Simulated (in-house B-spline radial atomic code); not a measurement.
Radial functions (large components) of the polonium ion Po³⁺, [Xe] 4f14 5d10 6s2 6p1. Computed with a B-spline radial code for spherical atoms: Dirac-Hartree-Fock, average of configuration, Fermi nucleus of rms radius 5.5628 fm.

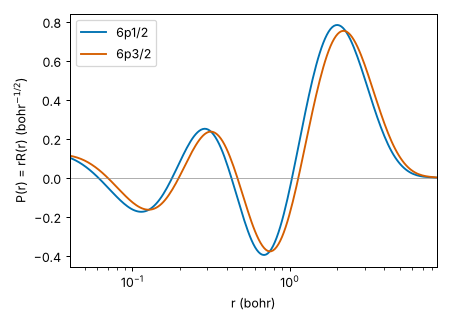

Question: What are the mean radii of the orbitals shown?

Answer: 6p1/2 2.245, 6p3/2 2.451 bohr.

A run of the calculation behind this took 1.9 s of wall time on one thread (processor not recorded).
